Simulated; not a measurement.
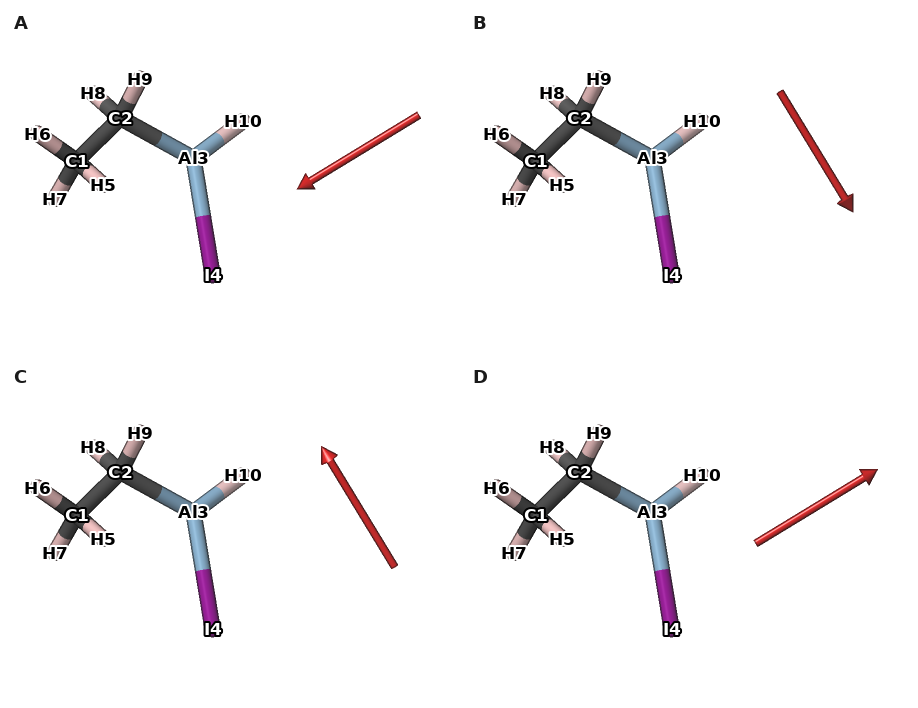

The same molecule four times, each with an arrow. The computed structure is the end point of a PBE0-D4/def2-TZVP optimisation. No frequency run is at hand to confirm it as a minimum. Method: RKS r2SCAN-D4/def2-TZVPP, core potentials on I.

**Which arrow points along the dipole moment, from the negative to the positive end?**

C. The dipole moment is 1.82 D; it points from the side of I4 to the side of H6 (the outermost atoms at the two ends).

Time and hardware: the r2SCAN-D4/def2-TZVPP single point behind this (10 atoms in its input) took 5.5 s of wall time on 4 threads of Arm Neoverse V1. The host was shared with other jobs. The program was a development build.
